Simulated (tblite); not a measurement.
**Geometry relaxation of C4H5AlO**

C4H5AlO, SMILES [AlH2][c]1ccco1, computed with GFN2-xTB geometry optimisation, gas phase (tblite 0.8.0).

It belongs to a series of runs on one base structure; here: H on Al replaced by 2-furyl.

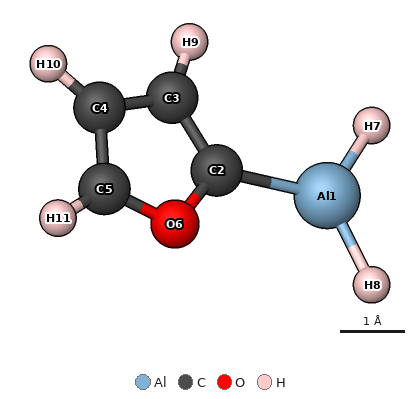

*The input geometry (ball-and-stick view, seen at a tilt; atoms are numbered from 1 in the order of the input). Sticks mark near contacts.*

**Summary**

| quantity | value |
| --- | --- |
| outcome | converged |
| total energy | −441.4615 eV |
| hardware | 1 CPU thread, shared host |
| peak memory | 0.18 GiB |

**Input**
```
{"job": {"kind": "relax", "xc": "GFN2-xTB", "basis": "xTB"}, "charge": 0, "multiplicity": 1}
Al     2.389100     0.098400    -0.022700
C      0.418400     0.014800     0.126900
C     -0.468200     0.024400    -0.904900
C     -1.727400    -0.047800    -0.341800
C     -1.515400    -0.120600     1.035000
O     -0.230400    -0.078400     1.272400
H      3.058500     0.209800    -1.467700
H      3.295200     0.074200     1.295300
H     -0.247000     0.090600    -1.963400
H     -2.683700    -0.069300    -0.840700
H     -2.283800    -0.193500     1.785600
```

The first line tells a small driver script what to run in tblite; the rest is the geometry in Å.

Command:
```bash
OMP_NUM_THREADS=1 python <driver script> task.json out
```

**Output**
```
step      E/eV     max force
  0    -441.04987    2.311
  1    -441.17108    1.169
  2    -441.19370    0.372
  3    -441.20436    0.282
  4    -441.21319    0.269
  5    -441.21599    0.283
  6    -441.22048    0.181
  7    -441.22298    0.161
  8    -441.22445    0.094
  9    -441.22514    0.095
 10    -441.22562    0.058
 11    -441.22606    0.070
 12    -441.22652    0.075
 13    -441.22691    0.068
 14    -441.22725    0.062
 15    -441.22756    0.068
 16    -441.22783    0.046
 17    -441.22800    0.037
 18    -441.22808    0.033
 19    -441.22816    0.028
 20    -441.22828    0.040
 21    -441.22850    0.050
 22    -441.22885    0.061
 23    -441.22936    0.079
 24    -441.23015    0.098
 25    -441.23182    0.163
 26    -441.23910    0.399
 27    -441.23136    0.673
 28    -441.24939    0.462
 29    -441.25939    0.418
 30    -441.29441    0.393
 31    -441.30800    0.538
 32    -441.31403    0.419
 33    -441.32413    0.334
 34    -441.33261    0.404
 35    -441.35038    0.474
 36    -441.37255    0.474
 37    -441.39927    0.420
 38    -441.41809    0.438
 39    -441.43277    0.294
 40    -441.44244    0.270
 41    -441.44813    0.193
 42    -441.45115    0.200
 43    -441.45457    0.293
 44    -441.45726    0.196
 45    -441.45953    0.079
 46    -441.45999    0.062
 47    -441.46058    0.061
 48    -441.46099    0.068
 49    -441.46118    0.056
 50    -441.46138    0.025
 51    -441.46144    0.013
 52    -441.46146    0.008
```

**Trajectory as extended XYZ (Å, eV, eV/Å), 20 of the 53 frames kept, from step=0 to step=52**
```
11
Properties=species:S:1:pos:R:3:forces:R:3 step=0 energy=-441.04987
Al    2.3891    0.0984   -0.0227    0.3470   0.0470   0.1180
C     0.4184    0.0148    0.1269    2.2160   0.0560  -0.5320
C    -0.4682    0.0244   -0.9049   -0.3050   0.1500  -1.6300
C    -1.7274   -0.0478   -0.3418   -1.1610  -0.2170   1.1500
C    -1.5154   -0.1206    1.0350   -1.5390   0.0710  -1.7220
O    -0.2304   -0.0784    1.2724    0.1200  -0.0830   1.9660
H     3.0585    0.2098   -1.4677   -0.1860  -0.0460   0.4740
H     3.2952    0.0742    1.2953   -0.1910   0.0020  -0.4560
H    -0.2470    0.0906   -1.9634    0.0660  -0.0110   0.2850
H    -2.6837   -0.0693   -0.8407    0.1920   0.0210   0.1180
H    -2.2838   -0.1935    1.7856    0.4400   0.0080   0.2290
11
Properties=species:S:1:pos:R:3:forces:R:3 step=3 energy=-441.20436
Al    2.4103    0.1007   -0.0179    0.0750   0.0230   0.0610
C     0.4484    0.0140    0.1136    0.0830  -0.0310   0.1600
C    -0.4707    0.0279   -0.9150   -0.0090   0.0340  -0.2800
C    -1.7469   -0.0531   -0.3341   -0.0690  -0.0370  -0.0290
C    -1.5397   -0.1189    1.0111   -0.0970   0.0120  -0.1050
O    -0.2376   -0.0793    1.2985   -0.0110   0.0120  -0.1120
H     3.0514    0.2079   -1.4468   -0.0440  -0.0240   0.2700
H     3.2889    0.0743    1.2758    0.0190   0.0040  -0.2110
H    -0.2433    0.0911   -1.9665    0.0110   0.0000   0.1180
H    -2.6871   -0.0687   -0.8401   -0.1330   0.0040  -0.0480
H    -2.2683   -0.1932    1.7955    0.1760   0.0020   0.1760
11
Properties=species:S:1:pos:R:3:forces:R:3 step=5 energy=-441.21599
Al    2.4200    0.1026   -0.0130   -0.2810  -0.0060   0.0360
C     0.4503    0.0118    0.1154   -0.0180   0.0110  -0.0430
C    -0.4702    0.0299   -0.9178   -0.0110  -0.0180  -0.0850
C    -1.7511   -0.0559   -0.3405   -0.0740   0.0120  -0.0720
C    -1.5453   -0.1179    1.0046   -0.0240  -0.0100   0.0180
O    -0.2432   -0.0787    1.2927    0.0410  -0.0030  -0.0030
H     3.0473    0.2059   -1.4252    0.0550  -0.0040   0.0700
H     3.2895    0.0746    1.2585    0.1620   0.0040   0.0050
H    -0.2407    0.0916   -1.9662    0.0240   0.0070   0.0320
H    -2.6974   -0.0684   -0.8434    0.0110   0.0000  -0.0170
H    -2.2538   -0.1930    1.8089    0.1160   0.0070   0.0590
11
Properties=species:S:1:pos:R:3:forces:R:3 step=8 energy=-441.22445
Al    2.3994    0.1033   -0.0034    0.0810  -0.0060   0.0480
C     0.4434    0.0116    0.1100   -0.0670   0.0090  -0.0520
C    -0.4753    0.0286   -0.9241   -0.0800  -0.0110   0.0000
C    -1.7578   -0.0565   -0.3476   -0.0270   0.0070   0.0390
C    -1.5482   -0.1181    0.9989    0.0190  -0.0080   0.0640
O    -0.2457   -0.0787    1.2860   -0.0150  -0.0040  -0.0080
H     3.0507    0.2041   -1.4009    0.0160   0.0030   0.0060
H     3.3095    0.0755    1.2459    0.0540   0.0040   0.0100
H    -0.2350    0.0931   -1.9671   -0.0010   0.0040  -0.0680
H    -2.7050   -0.0682   -0.8494    0.0270  -0.0020  -0.0080
H    -2.2305   -0.1919    1.8256   -0.0060   0.0040  -0.0310
11
Properties=species:S:1:pos:R:3:forces:R:3 step=11 energy=-441.22606
Al    2.4012    0.1026    0.0030    0.0140  -0.0030   0.0010
C     0.4382    0.0125    0.1038    0.0560  -0.0020  -0.0130
C    -0.4832    0.0276   -0.9278    0.0190   0.0120  -0.0220
C    -1.7622   -0.0560   -0.3445    0.0030  -0.0060  -0.0030
C    -1.5477   -0.1189    1.0016   -0.0160   0.0040  -0.0330
O    -0.2457   -0.0790    1.2836    0.0310   0.0040  -0.0270
H     3.0536    0.2040   -1.3954    0.0110   0.0010   0.0190
H     3.3203    0.0761    1.2457    0.0350   0.0010   0.0250
H    -0.2358    0.0937   -1.9720   -0.0660  -0.0050   0.0220
H    -2.7049   -0.0684   -0.8513   -0.0440  -0.0030   0.0080
H    -2.2284   -0.1914    1.8272   -0.0430  -0.0020   0.0240
11
Properties=species:S:1:pos:R:3:forces:R:3 step=14 energy=-441.22725
Al    2.4069    0.1016    0.0094   -0.0230   0.0010   0.0030
C     0.4393    0.0131    0.0957   -0.0120  -0.0050   0.0110
C    -0.4879    0.0282   -0.9315    0.0160   0.0010   0.0290
C    -1.7660   -0.0565   -0.3437    0.0110   0.0000  -0.0340
C    -1.5486   -0.1191    1.0019    0.0150   0.0040  -0.0080
O    -0.2431   -0.0788    1.2777   -0.0200   0.0000   0.0090
H     3.0580    0.2041   -1.3879    0.0220   0.0000   0.0050
H     3.3346    0.0768    1.2490    0.0010  -0.0020   0.0140
H    -0.2465    0.0936   -1.9756   -0.0540   0.0000  -0.0230
H    -2.7103   -0.0691   -0.8508   -0.0020  -0.0020   0.0370
H    -2.2309   -0.1912    1.8299    0.0450   0.0030  -0.0430
11
Properties=species:S:1:pos:R:3:forces:R:3 step=16 energy=-441.22783
Al    2.4080    0.1013    0.0125    0.0130   0.0040   0.0140
C     0.4400    0.0128    0.0931   -0.0300   0.0000   0.0130
C    -0.4887    0.0289   -0.9324   -0.0180  -0.0080  -0.0180
C    -1.7667   -0.0568   -0.3453    0.0030   0.0050   0.0130
C    -1.5480   -0.1188    1.0001    0.0190   0.0010  -0.0010
O    -0.2426   -0.0785    1.2753   -0.0110  -0.0020   0.0190
H     3.0620    0.2041   -1.3837    0.0170  -0.0010   0.0080
H     3.3417    0.0770    1.2521   -0.0320  -0.0020  -0.0090
H    -0.2570    0.0934   -1.9783   -0.0140   0.0030  -0.0310
H    -2.7138   -0.0697   -0.8475    0.0170  -0.0010   0.0210
H    -2.2295   -0.1909    1.8282    0.0360   0.0020  -0.0290
11
Properties=species:S:1:pos:R:3:forces:R:3 step=19 energy=-441.22816
Al    2.4088    0.1014    0.0149   -0.0110   0.0020  -0.0090
C     0.4390    0.0128    0.0920    0.0140   0.0030  -0.0230
C    -0.4901    0.0285   -0.9343    0.0010  -0.0020  -0.0060
C    -1.7668   -0.0566   -0.3453    0.0010   0.0010   0.0050
C    -1.5464   -0.1186    0.9992    0.0020   0.0000   0.0070
O    -0.2424   -0.0785    1.2750    0.0220   0.0020  -0.0160
H     3.0659    0.2040   -1.3805    0.0130  -0.0010   0.0130
H     3.3422    0.0768    1.2532   -0.0270  -0.0020   0.0060
H    -0.2636    0.0935   -1.9820    0.0010   0.0000   0.0010
H    -2.7146   -0.0701   -0.8442   -0.0060   0.0000   0.0020
H    -2.2265   -0.1907    1.8260   -0.0100  -0.0020   0.0220
11
Properties=species:S:1:pos:R:3:forces:R:3 step=22 energy=-441.22885
Al    2.4082    0.1026    0.0178   -0.0290  -0.0070  -0.0450
C     0.4389    0.0138    0.0813    0.0200  -0.0050  -0.0430
C    -0.4949    0.0267   -0.9417    0.0060   0.0260   0.0490
C    -1.7670   -0.0556   -0.3422   -0.0160  -0.0200  -0.0360
C    -1.5405   -0.1183    1.0008   -0.0040   0.0020   0.0060
O    -0.2349   -0.0778    1.2693    0.0100   0.0060  -0.0410
H     3.0803    0.2035   -1.3685    0.0170   0.0040  -0.0100
H     3.3310    0.0755    1.2572   -0.0010  -0.0010   0.0610
H    -0.2773    0.0940   -1.9920    0.0040  -0.0080   0.0400
H    -2.7172   -0.0708   -0.8355   -0.0280   0.0030  -0.0070
H    -2.2212   -0.1910    1.8276    0.0200   0.0010   0.0250
11
Properties=species:S:1:pos:R:3:forces:R:3 step=25 energy=-441.23182
Al    2.4032    0.1056    0.0205    0.1140  -0.0280   0.0160
C     0.4418    0.0166    0.0262   -0.0790  -0.0010   0.0340
C    -0.5182    0.0259   -0.9683   -0.0880   0.0360  -0.0100
C    -1.7727   -0.0570   -0.3336   -0.0590  -0.0220   0.0150
C    -1.5144   -0.1163    1.0048    0.0130  -0.0040  -0.0610
O    -0.1996   -0.0731    1.2347   -0.0610  -0.0040   0.0120
H     3.1504    0.2024   -1.3192    0.0270   0.0160  -0.0930
H     3.2790    0.0697    1.2923   -0.0310   0.0040   0.0940
H    -0.3381    0.0940   -2.0251    0.0320  -0.0140   0.0340
H    -2.7370   -0.0736   -0.7985   -0.0310   0.0010  -0.0270
H    -2.1889   -0.1915    1.8404    0.1620   0.0150  -0.0140
11
Properties=species:S:1:pos:R:3:forces:R:3 step=27 energy=-441.23136
Al    2.3859    0.1170    0.0280    0.6410  -0.1090   0.1740
C     0.4474    0.0290   -0.2300   -0.6400   0.0510   0.1990
C    -0.6349    0.0278   -1.0896   -0.2880  -0.0160   0.0730
C    -1.8070   -0.0676   -0.2962    0.1710   0.0650   0.3480
C    -1.3911   -0.1071    1.0145    0.2120  -0.0270  -0.6330
O    -0.0415   -0.0508    1.0697   -0.4670  -0.0430  -0.2550
H     3.4816    0.1989   -1.0951   -0.3300   0.0240   0.1080
H     3.0183    0.0420    1.4657   -0.2990   0.0400  -0.1450
H    -0.6105    0.0917   -2.1699    0.0790  -0.0410   0.3380
H    -2.8348   -0.0859   -0.6297    0.3170  -0.0140   0.0250
H    -2.0080   -0.1924    1.9065    0.6030   0.0700  -0.2320
11
Properties=species:S:1:pos:R:3:forces:R:3 step=30 energy=-441.29441
Al    2.3820    0.1183    0.0118    0.2650  -0.1300   0.2590
C     0.4353    0.0329   -0.2849   -0.1430   0.0970   0.0900
C    -0.6673    0.0309   -1.1092   -0.1280  -0.0570  -0.0430
C    -1.8148   -0.0716   -0.2903    0.0370   0.1130   0.2120
C    -1.3549   -0.1057    0.9983    0.0980  -0.0560  -0.1100
O    -0.0155   -0.0453    1.0184   -0.0520  -0.0450  -0.0800
H     3.5526    0.1979   -1.0293   -0.3200   0.0270   0.0680
H     2.8699    0.0331    1.4961   -0.1810   0.0440  -0.1330
H    -0.6379    0.0890   -2.1805   -0.0590  -0.0150   0.0080
H    -2.8487   -0.0867   -0.5900    0.1960  -0.0320  -0.0300
H    -1.8954   -0.1899    1.9337    0.2880   0.0530  -0.2420
11
Properties=species:S:1:pos:R:3:forces:R:3 step=33 energy=-441.32413
Al    2.3827    0.1138    0.0161   -0.1790  -0.1010   0.1080
C     0.4268    0.0424   -0.3437    0.1720   0.0440  -0.1700
C    -0.7011    0.0285   -1.1364    0.1130   0.0250   0.0590
C    -1.8189   -0.0676   -0.2770    0.0770   0.0380  -0.0490
C    -1.3118   -0.1067    0.9870    0.1110  -0.0130   0.0710
O     0.0204   -0.0420    0.9671    0.2070  -0.0080  -0.0810
H     3.6143    0.1978   -0.9551   -0.3230   0.0140   0.0830
H     2.7260    0.0263    1.5225   -0.0340   0.0280  -0.0030
H    -0.6904    0.0868   -2.2073   -0.1260  -0.0130  -0.0070
H    -2.8567   -0.0907   -0.5448    0.0340  -0.0250  -0.0520
H    -1.7860   -0.1859    1.9455   -0.0530   0.0110   0.0400
11
Properties=species:S:1:pos:R:3:forces:R:3 step=36 energy=-441.37255
Al    2.3410    0.0902    0.0483    0.0810   0.0640   0.0340
C     0.4442    0.0599   -0.4625   -0.1690  -0.1140   0.0080
C    -0.7271    0.0332   -1.1789   -0.1580   0.0610  -0.0080
C    -1.8033   -0.0584   -0.2589    0.1560  -0.0980   0.1930
C    -1.2240   -0.1074    0.9825    0.0120   0.0520  -0.0450
O     0.1156   -0.0373    0.8786   -0.3080   0.0260  -0.1620
H     3.6404    0.1996   -0.8380   -0.3750  -0.0430   0.1300
H     2.5479    0.0218    1.5691    0.0860  -0.0200   0.0890
H    -0.8019    0.0819   -2.2494   -0.0380   0.0150   0.0460
H    -2.8624   -0.1011   -0.4907    0.4550   0.0280   0.1120
H    -1.6651   -0.1796    1.9738    0.2560   0.0280  -0.3980
11
Properties=species:S:1:pos:R:3:forces:R:3 step=38 energy=-441.41809
Al    2.3004    0.0594    0.1091   -0.1690   0.2400  -0.2530
C     0.4504    0.0714   -0.5487   -0.0790  -0.2000  -0.0440
C    -0.7503    0.0424   -1.2106   -0.0450   0.0360  -0.0360
C    -1.7799   -0.0505   -0.2429    0.1220  -0.1660  -0.0430
C    -1.1547   -0.1082    0.9680   -0.1320   0.0920  -0.0140
O     0.1739   -0.0366    0.8074   -0.1540   0.0700  -0.1100
H     3.5795    0.2014   -0.7481   -0.0950  -0.0840   0.0030
H     2.4849    0.0253    1.6097    0.1410  -0.0850   0.4060
H    -0.9033    0.0779   -2.2727    0.0860   0.0600   0.0200
H    -2.8327   -0.1111   -0.4616    0.1550   0.0580   0.1790
H    -1.5627   -0.1689    1.9645    0.1700  -0.0220  -0.1080
11
Properties=species:S:1:pos:R:3:forces:R:3 step=41 energy=-441.44813
Al    2.2525    0.0629    0.1445    0.0240   0.1740   0.0800
C     0.4419    0.0612   -0.6240    0.0720  -0.0140  -0.0570
C    -0.7787    0.0503   -1.2432    0.0370  -0.1410  -0.0080
C    -1.7686   -0.0614   -0.2417   -0.0620   0.0210  -0.0300
C    -1.1175   -0.1001    0.9496    0.0390   0.0180   0.0130
O     0.2017   -0.0292    0.7411    0.0990   0.0050   0.0280
H     3.5514    0.1939   -0.6715   -0.0880  -0.0560  -0.0590
H     2.4836    0.0198    1.6734   -0.0300  -0.0600   0.0240
H    -0.9770    0.0817   -2.2936    0.0890   0.0600  -0.1280
H    -2.8205   -0.1131   -0.4233   -0.1480   0.0210   0.1010
H    -1.4636   -0.1633    1.9626   -0.0320  -0.0280   0.0360
11
Properties=species:S:1:pos:R:3:forces:R:3 step=44 energy=-441.45726
Al    2.2424    0.0859    0.1508    0.0610  -0.0010   0.1860
C     0.4457    0.0539   -0.6338   -0.0150   0.0360   0.0380
C    -0.7753    0.0379   -1.2487   -0.0570  -0.0350  -0.0280
C    -1.7661   -0.0641   -0.2432   -0.0340   0.0160   0.0270
C    -1.1124   -0.0954    0.9490    0.0500  -0.0190  -0.0610
O     0.2083   -0.0266    0.7364    0.0270  -0.0110  -0.0090
H     3.5298    0.1855   -0.6729   -0.0050   0.0040  -0.0880
H     2.4796    0.0117    1.6828   -0.0310  -0.0020  -0.0290
H    -0.9638    0.0893   -2.3024    0.0440  -0.0050  -0.0420
H    -2.8236   -0.1092   -0.4080   -0.0470   0.0120   0.0530
H    -1.4594   -0.1664    1.9638    0.0090   0.0050  -0.0470
11
Properties=species:S:1:pos:R:3:forces:R:3 step=47 energy=-441.46058
Al    2.2395    0.0922    0.1675   -0.0160  -0.0420   0.0000
C     0.4474    0.0551   -0.6411    0.0100   0.0200  -0.0130
C    -0.7771    0.0323   -1.2524    0.0310   0.0370   0.0110
C    -1.7648   -0.0639   -0.2427    0.0170  -0.0080  -0.0170
C    -1.1031   -0.0957    0.9439   -0.0230  -0.0180   0.0090
O     0.2160   -0.0263    0.7289   -0.0050  -0.0040   0.0210
H     3.5135    0.1832   -0.6813   -0.0040   0.0150  -0.0260
H     2.4702    0.0086    1.6940    0.0080   0.0130   0.0320
H    -0.9596    0.0906   -2.3062    0.0040  -0.0230  -0.0560
H    -2.8246   -0.1069   -0.3931   -0.0360   0.0060   0.0180
H    -1.4520   -0.1664    1.9566    0.0130   0.0040   0.0210
11
Properties=species:S:1:pos:R:3:forces:R:3 step=49 energy=-441.46118
Al    2.2387    0.0889    0.1716    0.0120  -0.0160  -0.0140
C     0.4488    0.0569   -0.6410   -0.0050   0.0110   0.0180
C    -0.7751    0.0353   -1.2521   -0.0040   0.0020  -0.0240
C    -1.7648   -0.0650   -0.2443    0.0030   0.0130   0.0050
C    -1.1041   -0.0974    0.9427   -0.0010  -0.0080   0.0140
O     0.2156   -0.0268    0.7293   -0.0030  -0.0040   0.0220
H     3.5069    0.1844   -0.6893   -0.0190   0.0050   0.0030
H     2.4758    0.0096    1.6991    0.0000   0.0060   0.0100
H    -0.9568    0.0884   -2.3065    0.0050  -0.0070  -0.0550
H    -2.8262   -0.1058   -0.3907    0.0020   0.0020  -0.0010
H    -1.4535   -0.1659    1.9552    0.0110  -0.0040   0.0230
11
Properties=species:S:1:pos:R:3:forces:R:3 step=52 energy=-441.46146
Al    2.2385    0.0866    0.1718    0.0010   0.0010   0.0010
C     0.4483    0.0585   -0.6385   -0.0020  -0.0040   0.0020
C    -0.7743    0.0364   -1.2530   -0.0020  -0.0020   0.0010
C    -1.7645   -0.0642   -0.2448   -0.0010   0.0050   0.0000
C    -1.1055   -0.0988    0.9436    0.0010   0.0050   0.0010
O     0.2144   -0.0274    0.7316    0.0000   0.0010  -0.0020
H     3.5019    0.1853   -0.6930    0.0000   0.0000  -0.0030
H     2.4777    0.0106    1.6997    0.0000   0.0010   0.0030
H    -0.9515    0.0869   -2.3096   -0.0010  -0.0020   0.0010
H    -2.8259   -0.1050   -0.3910    0.0010   0.0010  -0.0040
H    -1.4537   -0.1663    1.9572    0.0030  -0.0070   0.0010
```

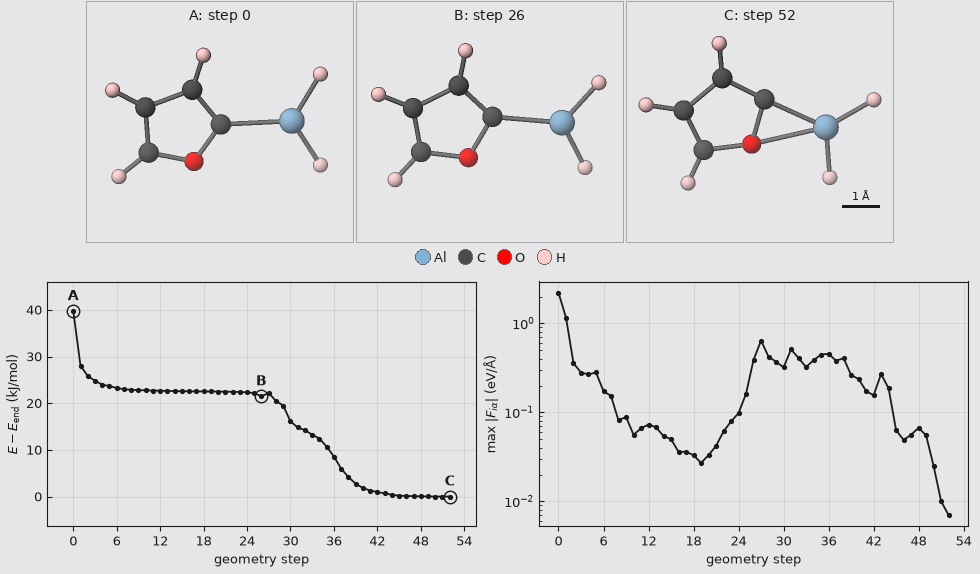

*Frames of the relaxation (ball-and-stick view, seen at a tilt) above the curves, on which the letters mark them (steps are counted from 0).*

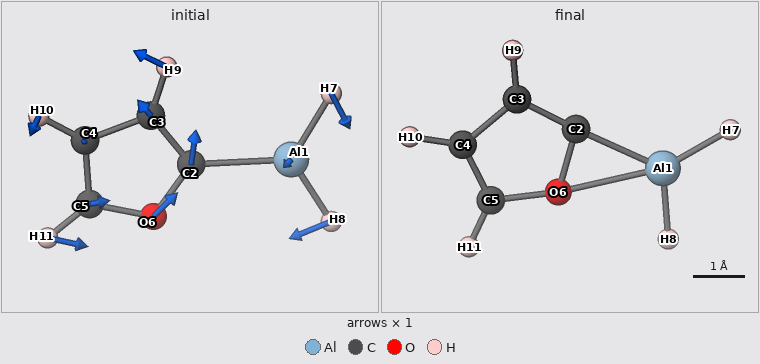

*Before (left) and after (right) the relaxation, at one scale (ball-and-stick view, seen at a tilt). The blue arrows give the displacements, at true length.*

Over 52 geometry steps the energy falls by 39.7 kJ/mol. The largest force component goes from 2.2 to 0.007 eV/Å. The largest move after the best rigid fit is that of H8, 0.91 Å. Largest moves by element: H 0.91 Å, C 0.77 Å, O 0.70 Å, Al 0.25 Å. Among the contacts that change: Al1–O6 2.928 → 2.103 Å, C2–O6 1.320 → 1.393 Å, Al1–H7 1.596 → 1.534 Å, Al1–H8 1.600 → 1.548 Å. New bonds form: Al1–O6 (2.93 → 2.10 Å). Among the angles that change: Al1–C2–C3 126.3° → 177.7°, Al1–C2–O6 123.9° → 75.4°, O6–C5–H11 125.2° → 118.2°. (Atoms are counted from 1 in the order of the input.)

Time and hardware: the GFN2-xTB geometry optimisation behind this (11 atoms in its input) took 0.26 s of wall time on one thread of Arm Neoverse V1. The machine was shared with other jobs.
